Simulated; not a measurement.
# How methods differ on B2NH2OF (SMILES OB1NB1F)

B2NH2OF: 7 atoms, total charge 0, spin state singlet. As SMILES, `OB1NB1F`. Geometry: optimised at PBE0/def2-SVP. This is one conformer, not always the lowest.

```xyz
7

O    -1.2817    0.1744    1.3139
B    -0.3832    0.1472    0.3120
N     0.6330   -0.7687   -0.0949
B     0.5859    0.3437   -0.9550
F     1.2521    0.7247   -2.0292
H    -1.8280    0.9660    1.2877
H     1.0831   -1.6553    0.1200
```

Each level gives the dissociation energy of the F5–B4 bond into doublet F and doublet B2NH2O (shapes relaxed at PBE0/def2-SVP, no zero-point term) (eV). The values are calculated.

```tsv
level	kind	program	value (eV)	CPU time (all runs)
HF/def2-SVP	Hartree–Fock	unnamed code	5.41	1.2 s
SVWN5/def2-SVP	LDA	unnamed code	8.40	1.8 s
BLYP/def2-SVP	GGA	unnamed code	7.27	3.4 s
PBE/def2-SVP	GGA	unnamed code	7.37	3.6 s
r2SCAN/def2-SVP	meta-GGA	unnamed code	7.06	7.5 s
PBE0-D4/def2-SVP	global hybrid	unnamed code	7.11	4.4 s
CAM-B3LYP/def2-SVP	range-separated hybrid	unnamed code	7.30	4.7 s
MP2/def2-SVP	perturbation theory	unnamed code	7.17	1.4 s
```

The values span 5.41 to 8.40 eV. Hartree–Fock misses the correlation of the electron pair that is broken and comes out low. Measured bond enthalpies also hold zero-point and thermal terms, a few tenths of an eV less. Times are those of the runs behind each value, whatever else they computed, on shared processors: orders of magnitude only.

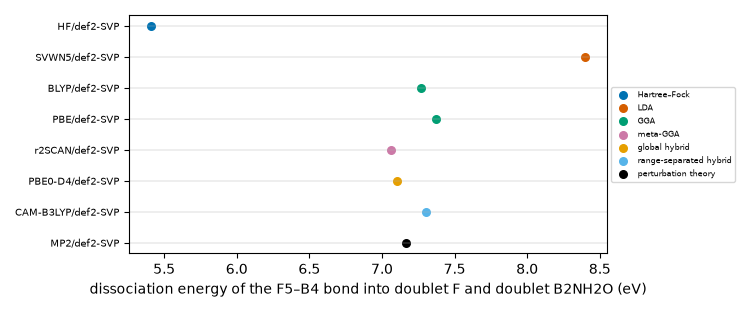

The values of the table, level by level.

Hardware used for the timed runs behind this: one thread of Arm Neoverse V1. The hosts were shared, and the program was a development build.
